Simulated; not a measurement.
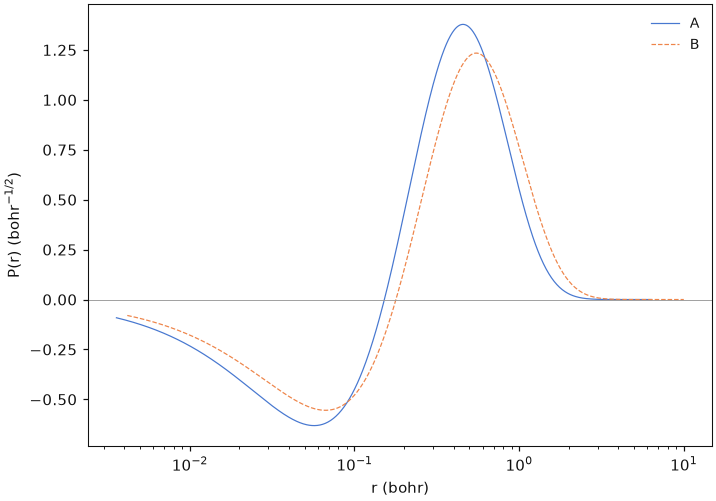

Two nuclei with the same 11 electrons, [Ne] 3s1 (high spin), were computed: Mg⁺; Si³⁺. Theory: non-relativistic Kohn-Sham, LB94 model potential, spin-polarised, spherical densities, point nucleus (computed with the in-house radial solver).

The plot shows P(r) = r R(r) of the 2s up orbital in both runs.

### Assign A and B.

A is Si³⁺ (⟨r⟩ = 0.567 bohr, eigenvalue −188.2 eV); B is Mg⁺ (⟨r⟩ = 0.698 bohr, eigenvalue −98.4 eV). The larger nuclear charge pulls the orbital in.

Of two timed runs behind this, the shorter took 1.3 s of wall time and the longer 1.4 s, on one thread (processor not recorded).
